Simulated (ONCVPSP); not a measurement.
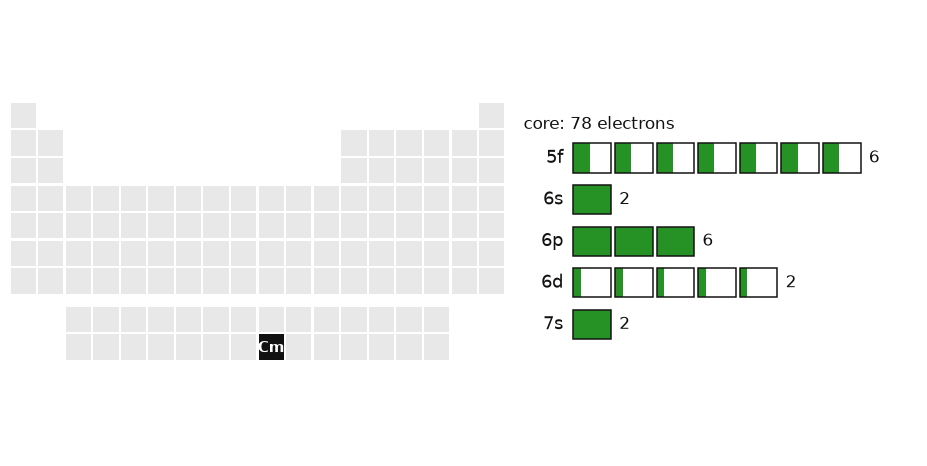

Left, the place of curium in the periodic table; right, the valence shells of the reference configuration: a box for each of the 2l + 1 orbitals, shaded by the share of the shell that is filled, with the electron count at the right.

Run report: Cm, pseudopotential generation (part 1 of 2)

Curium (Cm, Z = 96), core [Xe] 4f14 5d10, reference valence 5f6 6s2 6p6 6d2 7s2, valence charge 18. Computed at this level: ONCV potential, PW91, fully relativistic, made with ONCVPSP 4.0.1.

### The input
```
# ATOM AND REFERENCE CONFIGURATION
# atsym  z   nc   nv     iexc    psfile
  Cm 96.00   13    5  -109134      upf
#
#   n    l    f
    1    0    2.00
    2    0    2.00
    2    1    6.00
    3    0    2.00
    3    1    6.00
    3    2   10.00
    4    0    2.00
    4    1    6.00
    4    2   10.00
    4    3   14.00
    5    0    2.00
    5    1    6.00
    5    2   10.00
    5    3    6.00
    6    0    2.00
    6    1    6.00
    6    2    2.00
    7    0    2.00
#
# PSEUDOPOTENTIAL AND OPTIMIZATION
# lmax
    3
#
#   l,   rc,      ep,       ncon, nbas, qcut
    0    1.95    0.00    3    6    4.80
    1    1.65    0.00    4    7    6.00
    2    3.20    0.00    3    8    4.50
    3    1.30    0.00    4    8   14.10
#
# LOCAL POTENTIAL
# lloc, lpopt,  rc(5),   dvloc0
    4    5    1.30   -1.00
#
# VANDERBILT-KLEINMAN-BYLANDER PROJECTORs
# l, nproj, debl
    0    3    2.80
    1    3    3.20
    2    1    0.60
    3    3    1.90
#
# MODEL CORE CHARGE
# icmod, fcfact, rcfact
    3    4.25    1.30
#
# LOG DERIVATIVE ANALYSIS
# epsh1, epsh2, depsh
   -4.00    5.00    0.02
#
# OUTPUT GRID
# rlmax, drl
    6.00    0.01
#
# TEST CONFIGURATIONS
# ncnf
    4
# nvcnf
#   n    l    f
    5
    5    3    7.00
    6    0    2.00
    6    1    6.00
    6    2    1.00
    7    0    2.00
#
    5
    5    3    7.00
    6    0    2.00
    6    1    6.00
    6    2    1.00
    7    0    1.00
#
    5
    5    3    7.00
    6    0    2.00
    6    1    6.00
    6    2    1.00
    7    0    0.00
#
    6
    5    3    7.00
    6    0    2.00
    6    1    6.00
    6    2    1.00
    7    0    1.00
    7    1    1.00
#
```

Hardware: 1 CPU thread, shared host.

Run as:
```bash
oncvpspr.x < Cm.dat > Cm.out
```

### Log (extracts)
```
ONCVPSP  (Optimized Norm-Conservinng Vanderbilt PSeudopotential)
relativistic version 4.0.1

#   n    l    f        energy (Ha)
    1    0    2.00    -4.7280343D+03
    2    0    2.00    -8.9775577D+02
    2    1    6.00    -6.9211109D+02    -8.6650859D+02
    3    0    2.00    -2.2993734D+02
    3    1    6.00    -1.7516028D+02    -2.1579896D+02
    3    2   10.00    -1.4525704D+02    -1.5328585D+02
    4    0    2.00    -6.0277584D+01
    4    1    6.00    -4.3016568D+01    -5.3841020D+01
    4    2   10.00    -3.0971879D+01    -3.2930208D+01
    4    3   14.00    -1.7163820D+01    -1.7692631D+01
    5    0    2.00    -1.3882685D+01
    5    1    6.00    -8.6030042D+00    -1.1305216D+01
    5    2   10.00    -4.4429021D+00    -4.8478852D+00
    5    3    6.00    -3.5892184D-01    -4.1360538D-01
    6    0    2.00    -2.1686345D+00
    6    1    6.00    -9.3444294D-01    -1.3927319D+00
    6    2    2.00    -9.7624715D-02    -1.2413820D-01
    7    0    2.00    -1.8382909D-01

Reference configufation results
  iterations    29
  all-electron total energy (Ha)   -3.13686086D+04

Begin loop to  construct optimized pseudo wave functions
and semi-local pseudopoentials for all angular momenta

   Wellstate for l =  0  n =  9 kap= -1
     eigenvalue =   2.6162
     asymptotic potential =   3.1162
     half-point radius =  4.0999

Calculating optimized projector #   1

 for l=   0

    Fraction of norm inside rc  0.920031
    Optimizing pswf for qcut=   4.79 a_B^-1,  ecut=  11.47 Ha
    Residual kinetic energy error=  2.85D-04 Ha

    Energy error per electron        Cutoff
         Ha          eV             Ha
         0.01000     0.27211        7.47
         0.00100     0.02721       10.07
         0.00010     0.00272       23.41
         0.00001     0.00027       51.93

Calculating optimized projector #   2

 for l=   0

    Fraction of norm inside rc  0.056113
    Optimizing pswf for qcut=   4.79 a_B^-1,  ecut=  11.47 Ha
    Residual kinetic energy error=  2.24D-04 Ha

    Energy error per electron        Cutoff
         Ha          eV             Ha
         0.01000     0.27211        6.18
         0.00100     0.02721        9.73
         0.00010     0.00272       15.18
         0.00001     0.00027       30.86

Calculating optimized projector #   3

 for l=   0

    Fraction of norm inside rc  0.100526
    Optimizing pswf for qcut=   4.79 a_B^-1,  ecut=  11.47 Ha
    Residual kinetic energy error=  2.89D-03 Ha

    Energy error per electron        Cutoff
         Ha          eV             Ha
         0.01000     0.27211        9.80
         0.00100     0.02721       13.74
         0.00010     0.00272       29.33
         0.00001     0.00027       39.37

   Wellstate for l =  1  n =  8 kap= -2
     eigenvalue =   2.2656
     asymptotic potential =   2.7656
     half-point radius =  3.4926

   Wellstate for l =  1  n =  9 kap= -2
     eigenvalue =   5.4656
     asymptotic potential =   5.9656
     half-point radius =  3.1954

Calculating optimized projector #   1

 for l=   1

    Fraction of norm inside rc  0.489960
    Optimizing pswf for qcut=   5.99 a_B^-1,  ecut=  17.96 Ha
    Residual kinetic energy error=  2.80D-04 Ha

    Energy error per electron        Cutoff
         Ha          eV             Ha
         0.01000     0.27211       12.36
         0.00100     0.02721       16.01
         0.00010     0.00272       25.65
         0.00001     0.00027       47.45

Calculating optimized projector #   2

 for l=   1

    Fraction of norm inside rc  0.082332
    Optimizing pswf for qcut=   5.99 a_B^-1,  ecut=  17.96 Ha
    Residual kinetic energy error=  6.30D-04 Ha

    Energy error per electron        Cutoff
         Ha          eV             Ha
         0.01000     0.27211       12.70
         0.00100     0.02721       16.98
         0.00010     0.00272       62.87
         0.00001     0.00027       76.99

Calculating optimized projector #   3

 for l=   1

    Fraction of norm inside rc  0.066545
    Optimizing pswf for qcut=   5.99 a_B^-1,  ecut=  17.96 Ha
    Residual kinetic energy error=  6.83D-03 Ha

    Energy error per electron        Cutoff
         Ha          eV             Ha
         0.01000     0.27211       17.14
         0.00100     0.02721       22.82
         0.00010     0.00272       84.95
         0.00001     0.00027      102.38

   Wellstate for l =  1  n =  8 kap=  1
     eigenvalue =   1.8073

   Wellstate for l =  1  n =  9 kap=  1
     eigenvalue =   5.3259

Calculating optimized projector #   1

 for l=   1

    Fraction of norm inside rc  0.677884
    Optimizing pswf for qcut=   5.99 a_B^-1,  ecut=  17.96 Ha
    Residual kinetic energy error=  1.31D-03 Ha

    Energy error per electron        Cutoff
         Ha          eV             Ha
         0.01000     0.27211       13.70
         0.00100     0.02721       19.61
         0.00010     0.00272       49.67
         0.00001     0.00027       59.18

Calculating optimized projector #   2

 for l=   1

    Fraction of norm inside rc  0.082500
    Optimizing pswf for qcut=   5.99 a_B^-1,  ecut=  17.96 Ha
    Residual kinetic energy error=  2.31D-03 Ha

    Energy error per electron        Cutoff
         Ha          eV             Ha
         0.01000     0.27211       14.52
         0.00100     0.02721       20.40
         0.00010     0.00272       50.44
         0.00001     0.00027       63.34

Calculating optimized projector #   3

 for l=   1

    Fraction of norm inside rc  0.087326
    Optimizing pswf for qcut=   5.99 a_B^-1,  ecut=  17.96 Ha
    Residual kinetic energy error=  8.29D-03 Ha

    Energy error per electron        Cutoff
         Ha          eV             Ha
         0.01000     0.27211       17.53
         0.00100     0.02721       33.36
         0.00010     0.00272       81.68
         0.00001     0.00027       98.68

Calculating optimized projector #   1

 for l=   2

    Fraction of norm inside rc  0.651034
    Optimizing pswf for qcut=   4.50 a_B^-1,  ecut=  10.14 Ha
    Residual kinetic energy error=  4.92D-08 Ha

    Energy error per electron        Cutoff
         Ha          eV             Ha
         0.01000     0.27211        4.15
         0.00100     0.02721        5.77
         0.00010     0.00272        7.06
         0.00001     0.00027        8.24

Calculating optimized projector #   1

 for l=   2

    Fraction of norm inside rc  0.715238
    Optimizing pswf for qcut=   4.50 a_B^-1,  ecut=  10.14 Ha
    Residual kinetic energy error=  1.28D-07 Ha

    Energy error per electron        Cutoff
         Ha          eV             Ha
         0.01000     0.27211        4.58
         0.00100     0.02721        6.17
         0.00010     0.00272        7.43
         0.00001     0.00027        8.50

   Wellstate for l =  3  n =  6 kap= -4
     eigenvalue =   1.5411
     asymptotic potential =   2.0411
     half-point radius =  2.7197

   Wellstate for l =  3  n =  7 kap= -4
     eigenvalue =   3.4411
     asymptotic potential =   3.9411
     half-point radius =  2.9304

Calculating optimized projector #   1

 for l=   3

    Fraction of norm inside rc  0.657573
    Optimizing pswf for qcut=  14.10 a_B^-1,  ecut=  99.42 Ha
    Residual kinetic energy error=  1.00D-07 Ha

    Energy error per electron        Cutoff
         Ha          eV             Ha
         0.01000     0.27211       55.93
         0.00100     0.02721       68.49
         0.00010     0.00272       78.69
         0.00001     0.00027       86.27

Calculating optimized projector #   2

 for l=   3

    Fraction of norm inside rc  0.127050
    Optimizing pswf for qcut=  14.10 a_B^-1,  ecut=  99.42 Ha
    Residual kinetic energy error=  1.08D-07 Ha

    Energy error per electron        Cutoff
         Ha          eV             Ha
         0.01000     0.27211       52.73
         0.00100     0.02721       66.63
         0.00010     0.00272       77.69
         0.00001     0.00027       86.31

Calculating optimized projector #   3

 for l=   3

    Fraction of norm inside rc  0.073653
    Optimizing pswf for qcut=  14.10 a_B^-1,  ecut=  99.42 Ha
    Residual kinetic energy error=  3.86D-07 Ha

    Energy error per electron        Cutoff
         Ha          eV             Ha
         0.01000     0.27211       54.25
         0.00100     0.02721       68.61
         0.00010     0.00272       80.28
         0.00001     0.00027       89.33

   Wellstate for l =  3  n =  6 kap=  3
     eigenvalue =   1.4864

   Wellstate for l =  3  n =  7 kap=  3
     eigenvalue =   3.4229

Calculating optimized projector #   1

 for l=   3

    Fraction of norm inside rc  0.680026
    Optimizing pswf for qcut=  14.10 a_B^-1,  ecut=  99.42 Ha
    Residual kinetic energy error=  1.16D-07 Ha

    Energy error per electron        Cutoff
         Ha          eV             Ha
         0.01000     0.27211       56.88
         0.00100     0.02721       69.26
         0.00010     0.00272       79.28
         0.00001     0.00027       86.78

Calculating optimized projector #   2

 for l=   3

    Fraction of norm inside rc  0.123664
    Optimizing pswf for qcut=  14.10 a_B^-1,  ecut=  99.42 Ha
    Residual kinetic energy error=  1.24D-07 Ha

    Energy error per electron        Cutoff
         Ha          eV             Ha
         0.01000     0.27211       53.47
         0.00100     0.02721       67.25
         0.00010     0.00272       78.45
         0.00001     0.00027       86.76

Calculating optimized projector #   3

 for l=   3

    Fraction of norm inside rc  0.073873
    Optimizing pswf for qcut=  14.10 a_B^-1,  ecut=  99.42 Ha
    Residual kinetic energy error=  4.18D-07 Ha

    Energy error per electron        Cutoff
         Ha          eV             Ha
         0.01000     0.27211       55.08
         0.00100     0.02721       69.29
         0.00010     0.00272       80.80
         0.00001     0.00027       89.76

Construct Vanderbilt / Kleinmman-Bylander projectors

B matrix Hermiticity error, ll=  0  kap= -1
   1   2    2.3966D-04
   1   3    6.5828D-04
   2   3   -1.4596D-04

  Orthonormal projector coefficients  1.8058E+01  4.9997E+00  9.1178E-01

B matrix Hermiticity error, ll=  1  kap= -2
   1   2   -4.3772D-04
   1   3    8.0771D-04
   2   3    2.6198D-04

  Orthonormal projector coefficients -3.6685E+01  1.0785E+01  1.3182E+00

B matrix Hermiticity error, ll=  1  kap=  1
   1   2   -5.8206D-04
   1   3    1.0129D-03
   2   3    3.0289D-04

  Orthonormal projector coefficients  1.7256E+01  4.9988E+00  1.2318E+00

B matrix Hermiticity error, ll=  3  kap= -4
   1   2    4.9343D-04
   1   3   -7.9790D-04
   2   3    2.3647D-04

  Orthonormal projector coefficients -7.2932E+00  6.1595E+00 -1.4962E+00

B matrix Hermiticity error, ll=  3  kap=  3
   1   2    5.1304D-04
   1   3   -8.2565D-04
   2   3    2.3753D-04

  Orthonormal projector coefficients  2.0931E+01 -7.1925E+00 -1.3376E+00

 Orthonormal scalar projector coefficients, l =  1
 -2.3473E+01  1.1357E+01  2.9255E+00  6.0292E-01  2.8197E-02  7.2131E-04

 Orthonormal spin-orbit projector coefficients, l =  1
 -2.7319E+01 -6.4352E+00  1.5248E+00  3.5136E-01 -1.6270E-01 -4.9926E-03

 Orthonormal scalar projector coefficients, l =  2
  3.9427E+00  2.1086E-03

 Orthonormal spin-orbit projector coefficients, l =  2
 -1.2897E-01  4.2975E-02

 Orthonormal scalar projector coefficients, l =  3
  1.2338E+01 -7.1637E+00 -1.3647E+00  2.6587E-03 -2.6163E-05 -8.2271E-09

 Orthonormal spin-orbit projector coefficients, l =  3
 -4.4205E+00  9.5956E-02  2.7912E-02  2.5358E-03 -4.3630E-04 -1.9517E-07

Model core correction analysis
  based on d2Exc/dn_idn_j

d2excae - all-electron derivatives

   -1.429449D-02   -1.278707D-02   -9.231693D-03   -3.132824D-03
   -1.488422D-03
   -1.278701D-02   -1.803837D-02   -1.407214D-02   -3.974907D-03
   -1.244353D-03
   -9.231645D-03   -1.407216D-02   -1.460398D-02   -7.266668D-03
   -2.540413D-03
   -3.132785D-03   -3.974901D-03   -7.266625D-03   -1.216492D-02
   -1.219513D-02
   -1.488358D-03   -1.244334D-03   -2.540255D-03   -1.219367D-02
   -1.791911D-02

d2excps - pseudofunction derivatives with no core correction

   -3.317716D-02   -2.670680D-02   -1.605714D-02   -4.871618D-03
   -2.825009D-03
   -2.670671D-02   -2.692340D-02   -1.921356D-02   -5.879893D-03
   -2.071636D-03
   -1.605724D-02   -1.921348D-02   -2.119459D-02   -1.030691D-02
   -3.289441D-03
   -4.871553D-03   -5.879873D-03   -1.030684D-02   -1.580839D-02
   -1.514289D-02
   -2.824942D-03   -2.071217D-03   -3.289073D-03   -1.514013D-02
   -2.180849D-02

rms 2nd derivative error    6.621544E-03

rmatch, rhocmatch    1.0577    9.4974

Teter function model core charge with specified parameters

d2excps - pseudofunction derivatives with core correction

   -2.207433D-02   -1.906576D-02   -1.349535D-02   -4.542157D-03
   -2.102706D-03
   -1.906578D-02   -1.983634D-02   -1.700760D-02   -5.587251D-03
   -1.407653D-03
   -1.349520D-02   -1.700748D-02   -1.987912D-02   -1.011620D-02
   -3.146508D-03
   -4.542047D-03   -5.587211D-03   -1.011610D-02   -1.577341D-02
   -1.512427D-02
   -2.102568D-03   -1.407579D-03   -3.146137D-03   -1.512151D-02
   -2.173719D-02

rms 2nd derivative error    3.439327E-03

Pseudoatom total energy  -96.281943

Diagnostic tests using Vanderbilt-Kleinman-Bylander pseudopotentials
  relativistic with J = L +/- 1/2 projectors

   l  kap   rcore       rmatch      e in        delta e    norm test   slope test

   0  -1   1.9586886   2.0181586  -2.1686345   0.0000462   1.0002266   1.0002417
   0  -1   1.9586886   2.0181586  -0.1838291   0.0000026   1.0000354   1.0000370
   0  -1   1.9586886   2.0181586   2.6161709   0.0001147   1.0003157   1.0003157

   1  -2   1.6566163   1.7069148  -0.9344429  -0.0000135   1.0001081   1.0001531
   1   1   1.6566163   1.7069148  -1.3927319  -0.0000016   1.0001635   1.0001698
   1  -2   1.6566163   1.7069148   2.2655571   0.0000028   1.0005299   1.0005299
   1   1   1.6566163   1.7069148   2.1259188   0.0000460   1.0005163   1.0005163
run_diag_r: lschvkbbe ERROR   3   1  -2  60  5.46555707E+00  4.86900136E+00
   1  -2   1.6566163   1.7069148   5.4655571  -0.5965557   0.0172876   0.0121223
   1   1   1.6566163   1.7069148   5.3184226   0.0002582   1.0005722   1.0005722

   2  -3   3.2180871   3.3157952  -0.0976247  -0.0000017   0.9999989   0.9999959
   2   2   3.2180871   3.3157952  -0.1241382  -0.0000026   0.9999996   0.9999797

   3  -4   1.3040754   1.3436700  -0.3589218   0.0000686   1.0002502   1.0003987
   3   3   1.3040754   1.3436700  -0.4136054   0.0002451   1.0002924   1.0004022
   3  -4   1.3040754   1.3436700   1.5410782   0.0000290   1.0005940   1.0005940
   3   3   1.3040754   1.3436700   1.5229235   0.0000887   1.0006302   1.0006302
   3  -4   1.3040754   1.3436700   3.4410782   0.0000442   1.0006820   1.0006820
   3   3   1.3040754   1.3436700   3.4268716   0.0000790   1.0006668   1.0006668

Diagnostic tests using Vanderbilt-Kleinman-Bylander pseudopotentials
  relativistic with scalar and spin-orbit non-local projectors

   l  kap   rcore       rmatch      e in        delta e    norm test   slope test

   0  -1   1.9586886   2.0181586  -2.1686345   0.0000462   1.0002266   1.0002417
   0  -1   1.9586886   2.0181586  -0.1838291   0.0000026   1.0000354   1.0000370
   0  -1   1.9586886   2.0181586   2.6161709   0.0001147   1.0003157   1.0003157

   1  -2   1.6566163   1.7069148  -0.9344429   0.0000088   1.0001075   1.0002234
   1   1   1.6566163   1.7069148  -1.3927319  -0.0000770   1.0001766   1.0001067
   1  -2   1.6566163   1.7069148   2.2655571   0.0000648   1.0005330   1.0005330
   1   1   1.6566163   1.7069148   2.1259188  -0.0000533   1.0004982   1.0004982
run_diag_r: lschvkbbe ERROR   3   1  -2  60  5.46555707E+00  4.86900136E+00
   1  -2   1.6566163   1.7069148   5.4655571  -0.5965557   0.0173491   0.0121653
   1   1   1.6566163   1.7069148   5.3184226   0.0002490   1.0005663   1.0005663

   2  -3   3.2180871   3.3157952  -0.0976247  -0.0003490   1.0003913   0.9975018
   2   2   3.2180871   3.3157952  -0.1241382  -0.0004217   1.0006095   0.9980710

   3  -4   1.3040754   1.3436700  -0.3589218  -0.0013999   1.0000977   0.9984577
   3   3   1.3040754   1.3436700  -0.4136054   0.0011192   1.0003435   1.0014082
   3  -4   1.3040754   1.3436700   1.5410782  -0.0009086   1.0002391   1.0002391
   3   3   1.3040754   1.3436700   1.5229235   0.0006887   1.0008326   1.0008326
   3  -4   1.3040754   1.3436700   3.4410782   0.0000054   1.0006124   1.0006124
   3   3   1.3040754   1.3436700   3.4268716   0.0001011   1.0007369   1.0007369

Ghost test for J = L + 1/2

 Testing for bound ghosts
   n   l    E NL Schr. Eq   E Basis Diag.   E Cutoff

   1   0       -2.168588       -2.168618     49.59
   2   0       -0.183826       -0.145749     49.59

       1                      -16.049061    110.28  WARNING - GHOST(-)
   2   1       -0.934456       -0.933713    110.28

   3   2       -0.097626       -0.097038     24.95

   4   3       -0.358853       -0.355222    290.20

 Testing for highly-localized positive-energy ghosts
       l    <radius>/rc     E Basis Diag.   E Cutoff

       0        0.185136        0.855240     49.59  WARNING - GHOST(+)

       1        0.538687       10.427017    110.28  WARNING - GHOST(+)

       2        0.931512        1.028589     24.95  WARNING - GHOST(+)

Ghost test for J = L - 1/2

 Testing for bound ghosts
   n   l    E NL Schr. Eq   E Basis Diag.   E Cutoff

   1   0       -2.168588       -2.168618     49.59
   2   0       -0.183826       -0.145749     49.59

   2   1       -1.392734       -1.392646    110.28

   3   2       -0.124141       -0.123840     24.95

   4   3       -0.413360       -0.410511    290.20

 Testing for highly-localized positive-energy ghosts
       l    <radius>/rc     E Basis Diag.   E Cutoff

       0        0.185136        0.855240     49.59  WARNING - GHOST(+)

       1        0.375649       10.307646    110.28  WARNING - GHOST(+)

       2        0.988017        1.205529     24.95  WARNING - GHOST(+)

       3        0.915987       85.990640    290.20  WARNING - GHOST(+)

Test configuration 0
```

(Continued in part 2.) Outcome of the run: generated, with a ghost state.

Run time: the ONCVPSP run behind this took 16 s of wall time on one thread (processor not recorded).
